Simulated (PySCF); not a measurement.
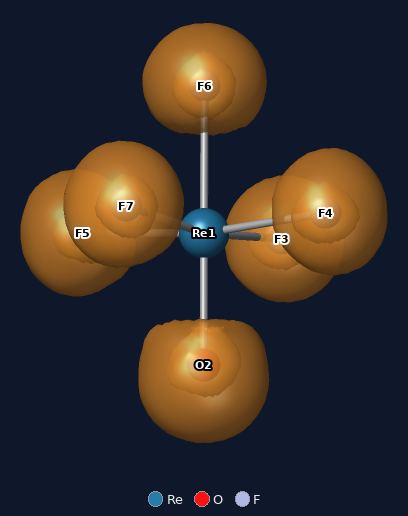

Figure 1: F₅ORe. Isosurface of the electron localisation function at 0.75 (orange), seen from one side. Core shells and regions of very low density are left out.

Core potentials replace the inner electrons of Re.

These are results of RKS r2SCAN, Re def2-SVP with ECP60, O def2-SVP, F def2-SVP; non-relativistic Hamiltonian with scalar-relativistic core potentials where named; density fitting in PySCF 2.14.0, not measurements.

```yaml
atoms:
  - { symbol: Re, position_ang: [0.0630, -0.0410, 0.0412] }
  - { symbol: O, position_ang: [1.2496, -0.7182, 1.0410] }
  - { symbol: F, position_ang: [-0.0549, 1.5294, 0.9968] }
  - { symbol: F, position_ang: [-1.3390, -0.7304, 1.0178] }
  - { symbol: F, position_ang: [1.2766, 0.7552, -1.0928] }
  - { symbol: F, position_ang: [-1.2694, 0.7083, -1.0758] }
  - { symbol: F, position_ang: [-0.0152, -1.4948, -1.0878] }
```

Describe the localisation domains.

Answer. The ELF exceeds this value in five regions wrapped around F (the valence shell of each) and one region wrapped around O (its valence shell).

Values along some short contacts:
Re–O (1.69 Å): the ELF peaks at about 0.75 in the valence shell of O, 0.5 Å from its nucleus, and drops to about 0.30 between the two atoms. Re–F (1.84 Å): the ELF peaks at about 0.80 in the valence shell of F, 0.5 Å from its nucleus, and drops to about 0.25 between the two atoms.

Time and hardware: the PySCF run behind this (7 atoms in its input) took 38 s (wall time) on 2 threads of Arm Neoverse V1. The host was shared with other jobs, which can slow a run.
